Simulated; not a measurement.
HfAlH3OF4: several calculations on one system

**1. Relaxation**

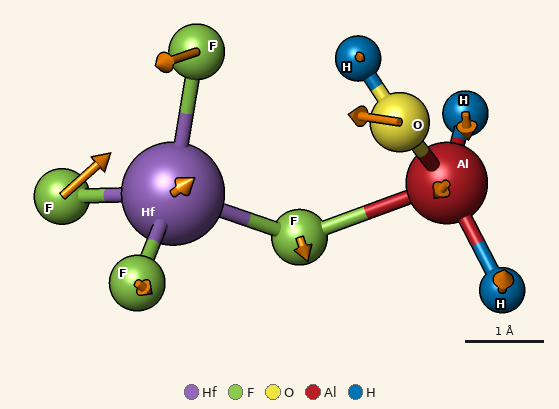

This is a relaxation of HfAlH3OF4. The starting structure is drawn; orange arrows show the displacements, at their true length. The two geometries are superimposed by the best rigid fit.

The picture is a ball-and-stick view, seen at a tilt.

The run was meant to prepare an end point of a later path (reaction) calculation, from a guessed geometry; whether the relaxed structure still is that end point isn't judged here.

Computed with RKS PBE0/def2-SVP. (no spin polarisation; force threshold 0.03 eV/Å; at most 50 steps)

Q: What did the optimiser do to the structure, and how much energy did it gain?

A: The atom that moves furthest after the best rigid fit is an F atom (0.97 Å). Largest moves by element: F 0.97 Å, O 0.93 Å, H 0.49 Å, Hf 0.42 Å, Al 0.35 Å. Near-neighbour distances that change, for instance: Hf–O 3.242 → 2.131 Å, H–Hf 3.129 → 2.790 Å, Al–F 2.101 → 1.835 Å, F–Hf 1.972 → 2.136 Å. New bonds form, among them: Hf–O (3.24 → 2.13 Å). Among the angles between lasting bonds that change: F–Hf–F 106.3° → 152.6°, F–Hf–F 113.0° → 93.7°, Hf–F–Al 121.9° → 107.0°. Among other motions, torsion angles change about Al–O by about 105°, F–Hf by about 30°. Over 13 accepted moves (14 points after the start) the energy falls by 1.550 eV. Largest force component: 1.4 eV/Å at the start, 0.012 eV/Å at the end. The line search rejected the trial step at point 10 of the run, counted from 0.

**2. Relaxation**

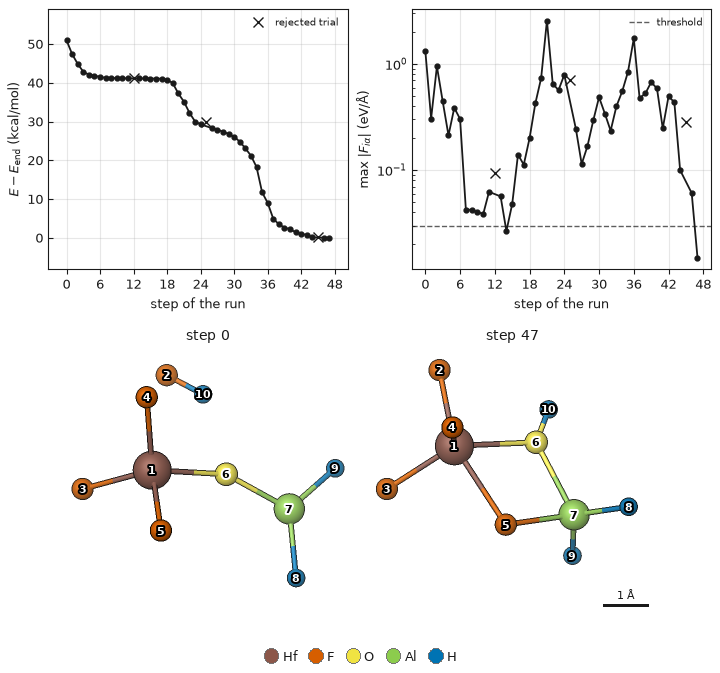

First and last geometry of a relaxation of HfAlH3OF4, with the history of the run. A ball-and-stick model, seen at a tilt.

The run was meant to prepare an end point of a later path (reaction) calculation, from a guessed geometry; whether the relaxed structure still is that end point isn't judged here.

The calculation used RKS PBE0/def2-SVP.

The input:
```yaml
crystal:
  periodic: [false, false, false]
  atoms:
    - { symbol: Hf, position_ang: [-0.222819, -0.115074, -0.578356] }
    - { symbol: F, position_ang: [-0.727944, 0.977449, 2.353927] }
    - { symbol: F, position_ang: [1.201384, -1.024512, 0.306615] }
    - { symbol: F, position_ang: [0.081554, 1.757116, -0.791529] }
    - { symbol: F, position_ang: [-0.320157, -0.834067, -2.338122] }
    - { symbol: O, position_ang: [-2.017149, -0.49991, 0.270372] }
    - { symbol: Al, position_ang: [-3.527989, -1.322354, 0.363088] }
    - { symbol: H, position_ang: [-3.715696, -2.639835, -0.500722] }
    - { symbol: H, position_ang: [-4.608064, -0.696722, 1.340613] }
    - { symbol: H, position_ang: [-1.55552, 0.659709, 2.087814] }
basis:
  gaussian: { orbitals: def2-SVP }
hamiltonian:
  xc: pbe0
relax:
  f_tol: 0.03
  max_steps: 50
```

Run as
```bash
dft run input.yaml --threads 4 --pin off --max-ram 5120MiB --backend cpu --events-out ev --progress --plain --runs-dir out
```

Q: Read the history and describe the run.

A: It converged. The largest move after the best rigid fit is that of H9, 2.48 Å. Largest moves by element: H 2.48 Å, F 1.89 Å, O 0.88 Å, Hf 0.79 Å, Al 0.62 Å. Near-neighbour distances that change, for instance: F5–Al7 4.222 → 1.837 Å, F2–H10 0.926 → 2.743 Å, Hf1–F2 3.170 → 1.911 Å, O6–H10 2.205 → 0.963 Å. New bonds form, among them: F5–Al7 (4.22 → 1.84 Å), Hf1–F2 (3.17 → 1.91 Å), O6–H10 (2.20 → 0.96 Å). Bonds break, among them: F2–H10 (0.93 → 2.74 Å). Bond angles that change, for instance: Hf1–O6–Al7 153.1° → 105.9°, F5–Hf1–O6 105.7° → 67.6°, F3–Hf1–F5 106.7° → 92.5°. The energy falls by 51.0 kcal/mol in 44 accepted moves (47 points after the start). Largest force component: 1.3 eV/Å at the start, 0.015 eV/Å at the end. The line search rejected the trial steps at points 12, 25, 45 of the run, counted from 0. The forces were under the threshold at step 14 (counted from 0), but the run went on from there. The run took 2.7 min on 4 threads of Arm Neoverse V1 (shared host), peak memory 0.36 GiB.

Limits of the set-up: the start holds two separate molecules, 2.2 Å apart at their closest, whose relative position is a soft coordinate and is computed without a dispersion correction.

**3. Path**

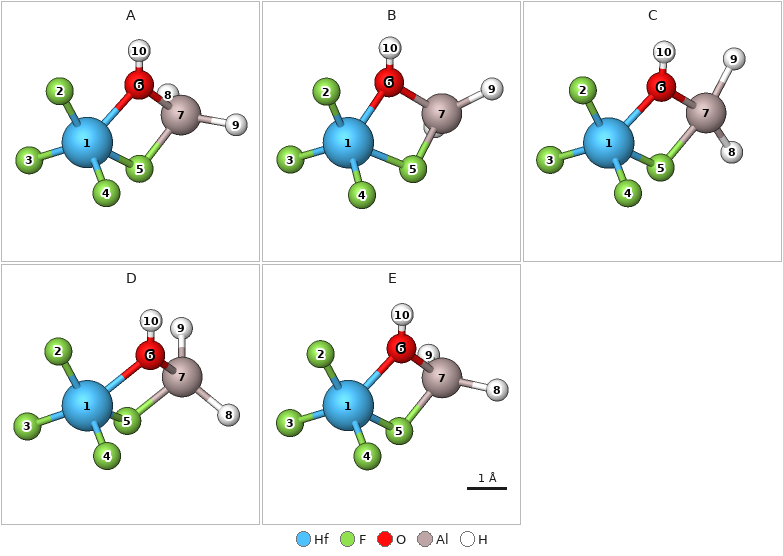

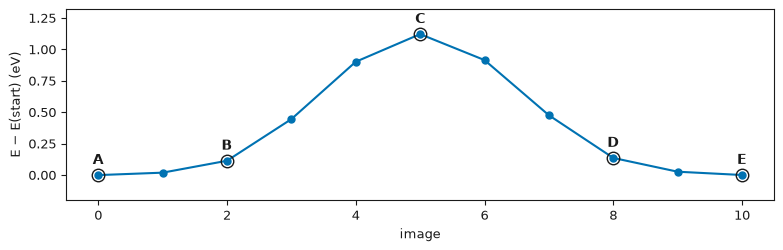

NEB run on HfAlH3OF4. Images are numbered from 0 (start) to 10 (end). Frames A to E are images 0, 2, 5, 8, 10. Style: ball-and-stick. Shown from a free direction.

All numbers below come from an electronic-structure code, RKS PBE0/def2-SVP. Settings: 9 movable images; climbing image; force threshold 0.05 eV/Å; iteration limit 60; starting path through a guess of the saddle point.

Describe the mechanism and the energy profile.

Answer. The two ends have nearly the same energy, and the highest point, image 5, lies 1.12 eV above the start. No bond forms or breaks between the ends. Bond angles that change up to the highest image, for instance: F5–Al7–H9 109.8° → 163.4°, O6–Al7–H8 111.0° → 159.6°. The band converged in 27 iterations, with a climbing image at the top. At the top, the vibrational analysis gives one imaginary mode (418i cm⁻¹), as a transition state must have.

Cost: 13 min on 4 threads of Arm Neoverse V1 (shared host), peak memory 0.4 GiB.
